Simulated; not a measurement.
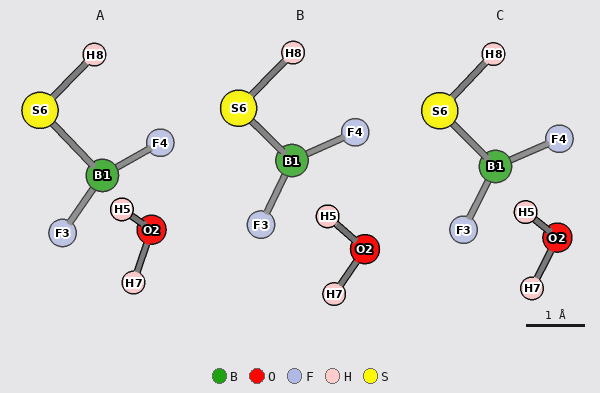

3 geometries from one relaxation of BH3SOF2, in shuffled order. Style: ball-and-stick. Shown from a free direction.

The run was meant to prepare an end point of a later path (reaction) calculation, from a guessed geometry; whether the relaxed structure still is that end point isn't judged here.

These are results of UKS PBE-D4/def2-SVP, not measurements. (collinear spin; force threshold 0.03 eV/Å; at most 50 steps)

Order the frames from highest to lowest energy.

B, C, A. They are steps 0, 2, 8, at +0.201 eV, +0.139 eV relative to the last. After 8 geometry steps the energy has fallen by 0.201 eV. The largest force component goes from 0.57 to 0.024 eV/Å. O2 moves most after the best rigid fit: 0.57 Å. Largest moves by element: O 0.57 Å, B 0.44 Å, H 0.35 Å, F 0.26 Å, S 0.07 Å. Among the contacts that change: B1–O2 2.794 → 1.788 Å, B1–S6 1.867 → 1.905 Å, B1–F3 1.332 → 1.366 Å, B1–F4 1.326 → 1.351 Å. Bond angles that change, for instance: F4–B1–S6 122.1° → 117.8°, F3–B1–S6 118.0° → 113.8°, H5–O2–H7 102.3° → 105.8°. The run took 7 s on 2 threads of AMD EPYC 9R45 96-Core Processor (Zen 5), on a shared host, peak memory 0.19 GiB.

Limits of the set-up: the start holds two separate molecules, 2.7 Å apart at their closest, whose relative position is a soft coordinate.
